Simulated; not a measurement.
**Single-point calculation, with input and output: EuSe (part 1 of 2)**

- system: EuSe (Fm-3m, 16 atoms in the cell)
- method: DFT, r2SCAN, plane waves, PAW, Ueff = 2 eV on Eu f, spin-polarised

The structure was built on a prototype by a generator; it need not be a known phase. Figures and captions count atoms from 1; the log counts them from 0 in places.

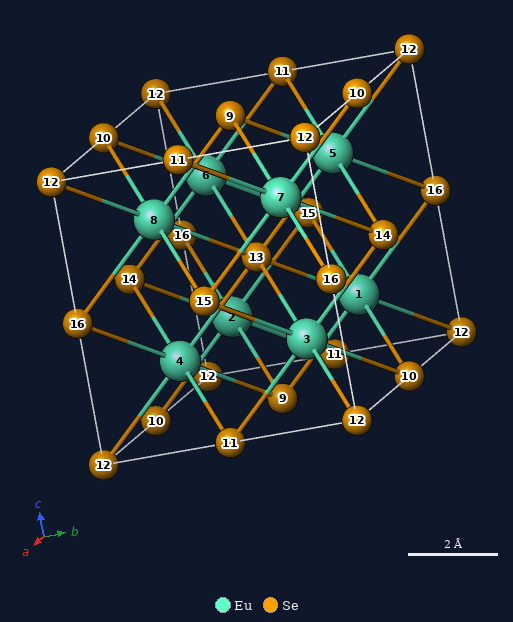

The structure as given in the input (ball-and-stick view of the cell of the calculation, seen slightly off an axis; atoms are numbered from 1 in the order of the input). An atom can appear more than once, as a periodic image. Near neighbours in the periodic cell (some may lie outside the picture): Eu has 6 Se at 3.11 Å; Se has 6 Eu at 3.11 Å.

### The input
```yaml
crystal:
  lattice:
    - [0.0, 6.2265582727, -6.2265582727]
    - [6.2265582727, 6.2265582727, 0.0]
    - [6.2265582727, 0.0, -6.2265582727]
  atoms:
    - { symbol: Eu, position: [0.25, 0.75, 0.25], spin: 7.59 }
    - { symbol: Eu, position: [0.25, 0.25, 0.25], spin: 7.59 }
    - { symbol: Eu, position: [0.75, 0.75, 0.25], spin: 7.59 }
    - { symbol: Eu, position: [0.75, 0.25, 0.25], spin: 7.59 }
    - { symbol: Eu, position: [0.25, 0.75, 0.75], spin: 7.59 }
    - { symbol: Eu, position: [0.25, 0.25, 0.75], spin: 7.59 }
    - { symbol: Eu, position: [0.75, 0.75, 0.75], spin: 7.59 }
    - { symbol: Eu, position: [0.75, 0.25, 0.75], spin: 7.59 }
    - { symbol: Se, position: [0.5, 0.5, 0.0] }
    - { symbol: Se, position: [0.5, 0.0, 0.0] }
    - { symbol: Se, position: [1.0, 0.5, 0.0] }
    - { symbol: Se, position: [1.0, 0.0, 0.0] }
    - { symbol: Se, position: [0.5, 0.5, 0.5] }
    - { symbol: Se, position: [0.5, 0.0, 0.5] }
    - { symbol: Se, position: [1.0, 0.5, 0.5] }
    - { symbol: Se, position: [1.0, 0.0, 0.5] }
basis:
  ecutwfc: 420
kpoints:
  mp_grid: { grid: [4, 4, 4] }
hamiltonian:
  xc: r2scan
  hubbard: { sites: [{ species: Eu, l: f, u_eff: 2.0 }], double_counting: amf }
scf:
  occupations: { method: gaussian, width: 0.02 }
  lower_state_search: "off"
output:
  forces: true
  eigenvalues: true
  stress: true
magnetization:
  spin_polarized: true
```

Run as:
```bash
dft run input.yaml --threads 8 --pin off --max-ram 14336MiB --backend cpu --events-out ev --progress --plain --runs-dir out
```

### What the program printed
```
Warning: basis.ecutwfc = 420 eV is below the records' recommended 500 eV, and the density's cutoff is lower with it unless basis.ecutrho_ratio is high enough to keep the records' density cutoff: compare with a run at a higher cutoff
Eu: projections on atomic orbitals take those of the free atom [Kr 4d10] 4f7 5s2 5p6 5d0 6s2, of charge +0.00 (hamiltonian.pseudopotentials.projection_atoms); the dataset's partial waves leave at most 1.0e-3 of an orbital's norm unspanned inside its sphere
Se: projections on atomic orbitals take those of the free atom [Ar] 3d10 4s2 4p4, of charge +0.00 (hamiltonian.pseudopotentials.projection_atoms); the dataset's partial waves leave at most 2.3e-6 of an orbital's norm unspanned inside its sphere
Engine: dft, x86_64-unknown-linux-gnu
Pseudopotentials: kind: paw
Pseudopotential: Eu, paw, valence charge 17, recommended cutoff 500 eV (meta_gga), Eu.paw
Pseudopotential: Se, paw, valence charge 16, recommended cutoff 500 eV (meta_gga), Se.paw
Functional definition: r2SCAN
  parameter k0 = 0.174
  parameter k1 = 0.065
  parameter a1 = 4.9479
  exchange = r2scan_x(k0 = k0, k1 = k1, a1 = a1)
  correlation = r2scan_c
Crystal: 16 atoms, lattice volume = 482.808 Å³
Basis set: ecut = 420 eV, 9409 PW (Γ), exchange–correlation on 240×240×240 points (64 copies of the dense FFT grid, shifted against one another)
Bands: 195, of which v1, the nominal top of the filled ones, is band 132 counted from 1 (131 counted from 0)
Symmetry: 384 space group operations
Space group: Fm-3m (ITA 225), of the structure as read, at distance tolerance 7.8e-5 Å
Magnetic group: BNS 225.116 (UNI 1618), of the structure as read, at distance tolerance 7.8e-5 Å
k-points: 8 of 64
Non-local potential: Eu, projectors of the file, l = 0: 3, l = 1: 2, l = 2: 2, l = 3: 3
Non-local potential: Se, projectors of the file, l = 0: 2, l = 1: 2, l = 2: 3, l = 3: 1
PAW form: soft (Blöchl's): semilocal exchange-correlation on the pseudo side does not see the compensation charge
PAW frozen core: Eu, regenerated for the run's functional (the file was generated under x = pbe(κ = 0.804, μ = 0.2195149727645171), c = pbe(β = 0.06672455060314922))
PAW frozen core: Se, regenerated for the run's functional (the file was generated under x = pbe(κ = 0.804, μ = 0.2195149727645171), c = pbe(β = 0.06672455060314922))
PAW one-centre angular grid: Eu, 2702 points (default); XC on 160 Gauss nodes
PAW one-centre angular grid: Se, 590 points (default); XC on 160 Gauss nodes
Initial density: superposition of atomic densities (chi_scale 0.1, normalization cell)
Starting moments: Σ|m| = 60.72 μB on 8 of 16 sites
Initial wavefunctions: pseudopotential atomic-orbital guess
Functional: x = r2scan, c = r2scan; τ floored in thin density (d = 2e-4 eV/Å³)
SCF iter   1: F=-114093.197609 eV  HF=-114070.753927 eV  |F-HF|=2.24e1  |Δ(HF+E_count)|=         —  Δρ=2.52e-1 (↑2.52e-1 ↓1.88e-1)  dr2=2.23e1  dr2_τ=3.18e0  dr2_m=2.14e2  M=56.000 μB ∫|m|=58.694 μB  β_m=1.00  ethr=3.10e-3  ⟨swp⟩=6.0  Hψ=10532  notcnv=0  defer=69
preconditioner: auto → Resta (q_TF=auto, 2.467 Å⁻¹)  ε∞=4.5  [insulator: Δε(μ)=0.723 eV  Ē_g=11.727 eV  σ=0.020 eV  W_gap=1.00  n_scr=112 (ndim 8)  ℏωp=21.9 eV  f_vac=0.000  D(μ)=0.00/eV (n_scr^D=0)  ε∞_Penn≈4.5]
spin=Collinear: Resta preconditioning applied to the charge; magnetization (m = ρ↑ − ρ↓) channel mixes plain (no charge-response kernel on spin).
SCF iter   2: F=-114097.133001 eV  HF=-114019.710999 eV  |F-HF|=7.74e1  |Δ(HF+E_count)|=    5.10e1  Δρ=5.12e-2 (↑5.12e-2 ↓2.22e-2)  dr2=6.52e0  dr2_τ=4.35e-1  dr2_m=5.30e0  M=56.000 μB ∫|m|=57.723 μB  β_m=1.00  ethr=3.10e-3  ⟨swp⟩=3.7  Hψ=7089  notcnv=0  defer=463  κ⁻¹=1.0e0(r=1)
SCF iter   3: F=-114098.180860 eV  HF=-114043.376386 eV  |F-HF|=5.48e1  |Δ(HF+E_count)|=    2.37e1  Δρ=9.35e-3 (↑9.35e-3 ↓5.60e-3)  dr2=1.06e0  dr2_τ=1.82e-2  dr2_m=6.74e-2  M=55.906 μB ∫|m|=57.253 μB  β_m=0.30  ethr=2.47e-3  ⟨swp⟩=6.1  Hψ=8702  notcnv=0  defer=455  κ⁻¹=9.6e-3(r=2)
SCF iter   4: F=-114098.931733 eV  HF=-114074.487548 eV  |F-HF|=2.44e1  |Δ(HF+E_count)|=    3.11e1  Δρ=2.16e-2 (↑2.16e-2 ↓7.63e-3)  dr2=3.40e0  dr2_τ=3.64e-2  dr2_m=3.06e-1  M=56.000 μB ∫|m|=57.408 μB  β_m=1.00  ethr=4.03e-4  ⟨swp⟩=5.5  Hψ=8198  notcnv=0  defer=472  κ⁻¹=3.4e-3(r=3)
SCF iter   5: F=-114102.676340 eV  HF=-114090.016098 eV  |F-HF|=1.27e1  |Δ(HF+E_count)|=    1.55e1  Δρ=4.34e-3 (↑4.28e-3 ↓4.34e-3)  dr2=8.51e-2  dr2_τ=2.79e-2  dr2_m=5.84e-2  M=56.000 μB ∫|m|=57.221 μB  β_m=1.00  ethr=4.03e-4  ⟨swp⟩=6.1  Hψ=9209  notcnv=0  defer=463  κ⁻¹=1.8e-4(r=4)
SCF iter   6: F=-114103.321349 eV  HF=-114096.774048 eV  |F-HF|=6.55e0  |Δ(HF+E_count)|=    6.76e0  Δρ=2.75e-3 (↑2.57e-3 ↓2.75e-3)  dr2=2.47e-2  dr2_τ=9.64e-3  dr2_m=2.86e-2  M=56.000 μB ∫|m|=57.238 μB  β_m=1.20  ethr=3.22e-5  ⟨swp⟩=4.9  Hψ=7527  notcnv=0  defer=471
Mixer restart at iter 6: flushing history
spin-set hold released at iteration 6 (site moments contracting): the magnetisation degrees of freedom join the quasi-Newton model from the next iteration; the mixer history was flushed
SCF iter   7: F=-114103.635954 eV  HF=-114100.384762 eV  |F-HF|=3.25e0  |Δ(HF+E_count)|=    3.61e0  Δρ=1.45e-3 (↑1.13e-3 ↓1.45e-3)  dr2=1.21e-2  dr2_τ=4.53e-3  dr2_m=5.99e-3  M=56.000 μB ∫|m|=57.265 μB  β_m=1.20  ethr=9.36e-6  ⟨swp⟩=4.6  Hψ=6950  notcnv=0  defer=468  κ⁻¹=1.0e0(r=1)
SCF iter   8: F=-114103.836425 eV  HF=-114103.393771 eV  |F-HF|=4.43e-1  |Δ(HF+E_count)|=    3.01e0  Δρ=7.30e-4 (↑7.30e-4 ↓5.39e-4)  dr2=2.76e-3  dr2_τ=1.60e-4  dr2_m=1.36e-3  M=56.000 μB ∫|m|=57.251 μB  β_m=1.20  ethr=4.57e-6  ⟨swp⟩=5.1  Hψ=8283  notcnv=0  defer=470  κ⁻¹=1.5e-1(r=2)
SCF iter   9: F=-114103.866096 eV  HF=-114103.845814 eV  |F-HF|=2.03e-2  |Δ(HF+E_count)|=   4.52e-1  Δρ=3.84e-4 (↑3.84e-4 ↓2.21e-4)  dr2=1.18e-3  dr2_τ=2.49e-5  dr2_m=9.14e-5  M=56.000 μB ∫|m|=57.234 μB  β_m=1.20  ethr=1.05e-6  ⟨swp⟩=4.5  Hψ=6327  notcnv=0  defer=467  κ⁻¹=3.7e-2(r=3)
SCF iter  10: F=-114103.867654 eV  HF=-114103.871470 eV  |F-HF|=3.82e-3  |Δ(HF+E_count)|=   2.57e-2  Δρ=2.26e-4 (↑2.26e-4 ↓2.09e-4)  dr2=6.50e-4  dr2_τ=4.43e-6  dr2_m=3.95e-6  M=56.000 μB ∫|m|=57.230 μB  β_m=1.20  ethr=4.48e-7  ⟨swp⟩=3.4  Hψ=5717  notcnv=0  defer=466  κ⁻¹=3.3e-3(r=4)
SCF iter  11: F=-114103.867869 eV  HF=-114103.867044 eV  |F-HF|=8.26e-4  |Δ(HF+E_count)|=   4.43e-3  Δρ=7.05e-5 (↑5.88e-5 ↓7.05e-5)  dr2=7.03e-5  dr2_τ=3.66e-6  dr2_m=4.26e-6  M=56.000 μB ∫|m|=57.228 μB  β_m=1.20  ethr=2.46e-7  ⟨swp⟩=2.2  Hψ=5339  notcnv=0  defer=466  κ⁻¹=6.0e-4(r=5)
SCF iter  12: F=-114103.867254 eV  HF=-114103.867054 eV  |F-HF|=2.00e-4  |Δ(HF+E_count)|=   1.06e-5  Δρ=4.40e-5 (↑4.40e-5 ↓2.44e-5)  dr2=7.89e-6  dr2_τ=2.53e-7  dr2_m=2.22e-6  M=56.000 μB ∫|m|=57.231 μB  β_m=1.20  ethr=2.66e-8  ⟨swp⟩=2.2  Hψ=4798  notcnv=0  defer=466  κ⁻¹=2.0e-4(r=6)
SCF iter  13: F=-114103.867272 eV  HF=-114103.867177 eV  |F-HF|=9.51e-5  |Δ(HF+E_count)|=   1.22e-4  Δρ=2.78e-5 (↑2.78e-5 ↓1.62e-5)  dr2=4.41e-6  dr2_τ=1.14e-7  dr2_m=3.07e-7  M=56.000 μB ∫|m|=57.231 μB  β_m=1.20  ethr=2.99e-9  ⟨swp⟩=2.2  Hψ=4862  notcnv=0  defer=466  κ⁻¹=6.1e-5(r=7)
SCF iter  14: F=-114103.867281 eV  HF=-114103.867234 eV  |F-HF|=4.72e-5  |Δ(HF+E_count)|=   5.71e-5  Δρ=2.79e-5 (↑2.79e-5 ↓8.66e-6)  dr2=3.19e-6  dr2_τ=4.76e-8  dr2_m=6.73e-7  M=56.000 μB ∫|m|=57.230 μB  β_m=1.20  ethr=1.67e-9  ⟨swp⟩=2.6  Hψ=4803  notcnv=0  defer=466  κ⁻¹=2.4e-5(r=8)
SCF iter  15: F=-114103.867283 eV  HF=-114103.867260 eV  |F-HF|=2.33e-5  |Δ(HF+E_count)|=   2.62e-5  Δρ=1.25e-5 (↑1.25e-5 ↓5.96e-6)  dr2=9.95e-7  dr2_τ=2.56e-8  dr2_m=1.31e-7  M=56.000 μB ∫|m|=57.230 μB  β_m=1.20  ethr=1.21e-9  ⟨swp⟩=2.7  Hψ=4539  notcnv=0  defer=462  κ⁻¹=3.6e-5(r=8)
SCF iter  16: F=-114103.867283 eV  HF=-114103.867254 eV  |F-HF|=2.92e-5  |Δ(HF+E_count)|=   6.32e-6  Δρ=6.10e-6 (↑6.10e-6 ↓4.75e-6)  dr2=1.24e-7  dr2_τ=2.86e-8  dr2_m=9.58e-8  M=56.000 μB ∫|m|=57.230 μB  β_m=1.20  ethr=3.77e-10  ⟨swp⟩=2.2  Hψ=3739  notcnv=0  defer=462  κ⁻¹=2.1e-5(r=8)
SCF iter  17: F=-114103.867285 eV  HF=-114103.867284 eV  |F-HF|=1.47e-6  |Δ(HF+E_count)|=   3.02e-5  Δρ=1.70e-6 (↑1.70e-6 ↓1.30e-6)  dr2=1.71e-8  dr2_τ=1.14e-9  dr2_m=5.46e-9  M=56.000 μB ∫|m|=57.230 μB  β_m=1.20  ethr=3.79e-11  ⟨swp⟩=14.1  Hψ=17239  notcnv=0  κ⁻¹=2.7e-5(r=8)
SCF iter  18: F=-114103.867286 eV  HF=-114103.867286 eV  |F-HF|=1.11e-7  |Δ(HF+E_count)|=   1.65e-6  Δρ=5.98e-7 (↑5.98e-7 ↓5.70e-7)  dr2=2.70e-9  dr2_τ=3.89e-10  dr2_m=4.56e-10  M=56.000 μB ∫|m|=57.230 μB  β_m=1.20  ethr=6.46e-12  ⟨swp⟩=5.8  Hψ=10852  notcnv=0  κ⁻¹=2.5e-6(r=8)
SCF iter  19: F=-114103.867286 eV  HF=-114103.867286 eV  |F-HF|=2.26e-8  |Δ(HF+E_count)|=   1.13e-7  Δρ=6.18e-7 (↑6.18e-7 ↓3.82e-7)  dr2=1.29e-9  dr2_τ=1.84e-10  dr2_m=6.81e-10  M=56.000 μB ∫|m|=57.230 μB  β_m=1.20  ethr=1.02e-12  ⟨swp⟩=3.0  Hψ=7248  notcnv=0  κ⁻¹=1.1e-5(r=8)
SCF iter  20: F=-114103.867286 eV  HF=-114103.867286 eV  |F-HF|=1.81e-8  |Δ(HF+E_count)|=   1.86e-8  Δρ=2.84e-7 (↑2.84e-7 ↓1.22e-7)  dr2=2.21e-10  dr2_τ=1.91e-11  dr2_m=1.46e-10  M=56.000 μB ∫|m|=57.230 μB  ethr=1.00e-12  ⟨swp⟩=3.5  Hψ=7167  notcnv=0
SCF 1 converged in 20 iterations: F = -114103.867286 eV  dr2 = 2.21e-10
  greatest PAW one-centre occupation: 1.000 electrons in one spin orbital (limit 2), on the Se atom at site 15 (counted from 0), in its partial waves of l = 2
```

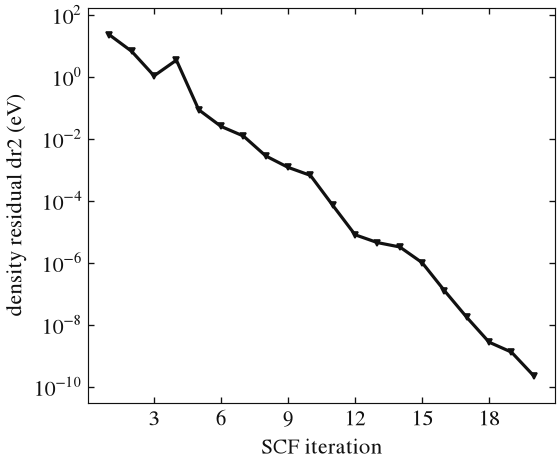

Convergence of the self-consistent field: density residual dr2 against the SCF iteration. The residual comes down, with one marked jump up, by a factor of about 3, at step 4.

```
this state was not tested for a lower state beside it, because the mixer in use, unlike msr1, does not test its closes by its own steps (another_mixer; see scf.mixing.algorithm and scf.lower_state_search)
SCF converged after 20 iterations
Magnetization: 56.0000 μB (160.0000 up, 104.0000 down)
Absolute magnetization: 57.1869 μB (∫|ρ↑−ρ↓|, with the PAW one-centre terms)
Spin contamination: 0.1108 ħ² per cell (⟨S²⟩ above its minimum at these occupations)
Per-site moments (μB) at R_I (Å): [(6.8669425800652855, 1.2842276437443751), (6.8669425800652855, 1.2842276437443751), (6.8669425800652855, 1.2842276437443751), (6.8669425800652855, 1.2842276437443751), (6.8669425800652855, 1.2842276437443751), (6.8669425800652855, 1.2842276437443751), (6.8669425800652855, 1.2842276437443751), (6.8669425800652855, 1.2842276437443751), (-0.07078747161125105, 1.2842276437443751), (-0.07078747161125105, 1.2842276437443751), (-0.07078747161125105, 1.2842276437443751), (-0.07078747161125105, 1.2842276437443751), (-0.07078747161125105, 1.2842276437443751), (-0.07078747161125105, 1.2842276437443751), (-0.07078747161125105, 1.2842276437443751), (-0.07078747161125105, 1.2842276437443751)]
Free energy (F): -114103.867286 eV
Harris-Foulkes:  -114103.867286 eV  (|F-HF|=1.81e-8)
Internal energy: -114103.866049 eV  (E = F + TS)
E sigma→0 (E₀):  -114103.866667 eV
Entropy (-TS):   -0.001237 eV (-0.077 meV/atom)
Fermi energy:    10.261651 eV
--- Per-component energies (eV) ---
  E_band       = -3195.615692
  E_kinetic    = 3756.934867
  E_local      = -35564.955789  (includes V_loc(G=0)·N_el)
  E_nonlocal   = -956.101643
  E_hartree    = 16102.498097
  E_xc         = -2157.830308
  E_vxc        = -2652.472657  (∫ρ·V_xc dr)
  E_hubbard    = -0.002054  (on-site DFT+U / exact-exchange correction)
  E_vhub       = -0.004108  (the Hubbard potential's part of the band-sum identity)
  E_paw        = -66674.111578  (= ΣΔE_a)
  E_vpaw       = -129.249896  (= ΣTr[D̂ρ^β])
  E_aug_tail   = -0.004849  (compensation charges beyond the density's cutoff)
  E_vtau       = 145.240702  (kinetic-family band-sum trace: ∫τ·v_τ [+ j·A + Jᵃ·Aᵃ] dr)
  E_ewald      = -28598.420577
  E_core_change = -11.872214  (= ΣΔE_core)
  E_smearing   = -0.001237  (= −TS)
  E_closure    = 0.000000  (closes the sum)
  Σ components = -114103.867286   (vs F -114103.867286, Δ=0.00e0)
DFT+U double counting: amf (around mean field; hamiltonian.hubbard.double_counting)
--- Forces (eV/Å), atoms counted from 1 ---
  atom   1  Eu     0.00000000     0.00000000    -0.00000000
  atom   2  Eu    -0.00000000     0.00000000     0.00000000
  atom   3  Eu     0.00000000     0.00000000    -0.00000000
  atom   4  Eu    -0.00000000    -0.00000000    -0.00000000
  atom   5  Eu    -0.00000000    -0.00000000    -0.00000000
  atom   6  Eu    -0.00000000     0.00000000    -0.00000000
  atom   7  Eu    -0.00000000     0.00000000     0.00000000
  atom   8  Eu     0.00000000    -0.00000000     0.00000000
  atom   9  Se     0.00000000     0.00000000     0.00000000
  atom  10  Se     0.00000000     0.00000000     0.00000000
  atom  11  Se     0.00000000    -0.00000000     0.00000000
  atom  12  Se     0.00000000    -0.00000000    -0.00000000
  atom  13  Se     0.00000000     0.00000000    -0.00000000
  atom  14  Se     0.00000000     0.00000000    -0.00000000
  atom  15  Se     0.00000000    -0.00000000    -0.00000000
  atom  16  Se     0.00000000    -0.00000000    -0.00000000
  max |Σ_I F_I| component: 4.08e-26 eV/Å
--- Stress (GPa, compression-positive) ---
       -2.122149       0.000000      -0.000000
        0.000000      -2.122149       0.000000
       -0.000000      -0.000000      -2.122149
  P = ⅓ Tr σ = -2.1221 GPa (-21.221 kbar)
--- Band table (eV; the first three rows and the last of 16) ---
```

The run behind this (16 atoms in its input) needed 34 s of wall time on 8 threads of Intel Xeon Platinum 8488C (Sapphire Rapids), with a peak memory of 4.6 GiB. The host was shared, and the program was a development build.
